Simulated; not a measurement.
# Zone-centre vibrations of HfSi

HfSi, cubic, space group F4̄3m (No. 216), with a = 6.048 Å. The modes were computed with r²SCAN by linear response (a plane-wave cutoff of 500 eV and 12 × 12 × 12 k-points), at the computed lattice constants. Each line is drawn with a width of 10 cm⁻¹, chosen for the plot; the lines are those of transverse modes, and the longitudinal ones of polar modes lie higher.

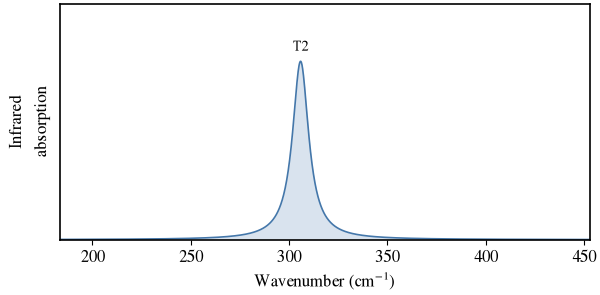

With two atoms in the primitive cell there are 3 optical modes. The two transverse ones lie at 305.9 cm⁻¹; the longitudinal one is lifted by its electric field. The vibrations raise the dielectric constant from 20.78 (electrons alone) to 27.6. By the Lyddane–Sachs–Teller relation the longitudinal partner of the single infrared mode then lies at 352 cm⁻¹. Away from the zone centre this structure has imaginary frequencies with r²SCAN, so it isn't stable at this level.

This is a hypothetical crystal: its structure was drawn up for calculations, not measured.

Run time: 78 s on 4 threads of AMD EPYC 9R45 (Zen 5), shared host (DFPT phonons, r2SCAN, HfSi, 2 atoms, k-mesh 12×12×12, cutoff 500 eV).
